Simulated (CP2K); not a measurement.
# C 1s spectrum of acetaldehyde

The C K edge of one free molecule of acetaldehyde (C₂H₄O), computed by linear-response time-dependent DFT in CP2K (PBE with 45 % exact exchange, aug-cc-pVTZ basis) at a relaxed geometry; the core level is corrected by the GW2X method. Each line is drawn as a Gaussian of 0.5 eV full width. Dashed lines mark the ionisation thresholds.

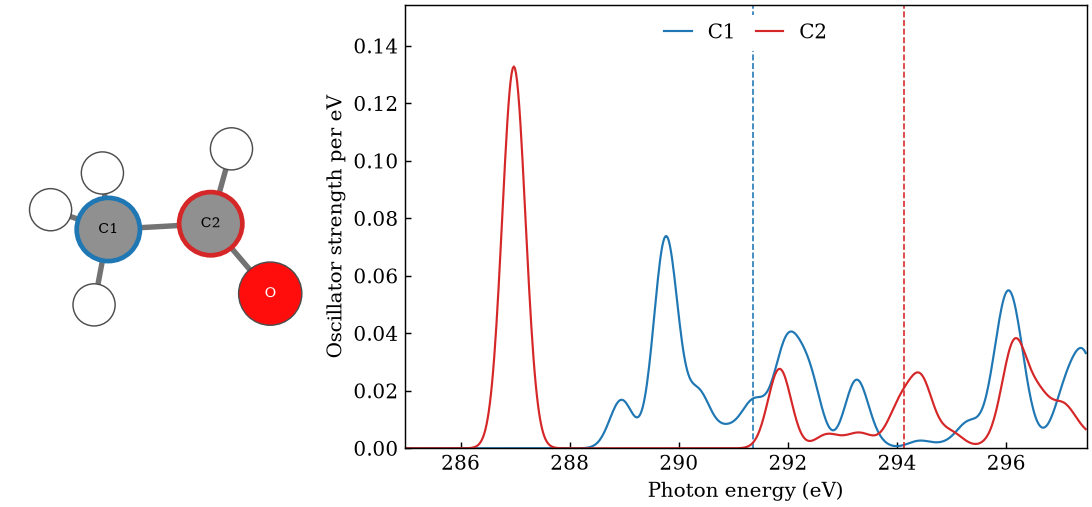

The first maxima lie at 287.0 eV for C2 (bonded to C, O and H) and 289.0 eV, a weak one, for C1 (bonded to C and three H). The level of C2 is the deepest: its ionisation energy, 294.1 eV, exceeds that of C1 by 2.7 eV. C 1s lines computed in this way lie anywhere from about right to 2.5 eV too high, depending on the molecule; vibrations are left out. Lines above the threshold stand for a continuum and depend on the basis set.

Measured cost: 39 s on 2 threads of Arm Neoverse V1, shared host (CP2K, core-level spectrum, PBEh(45%), all-electron, C2H4O, 7 atoms, basis aug-cc-pVTZ).
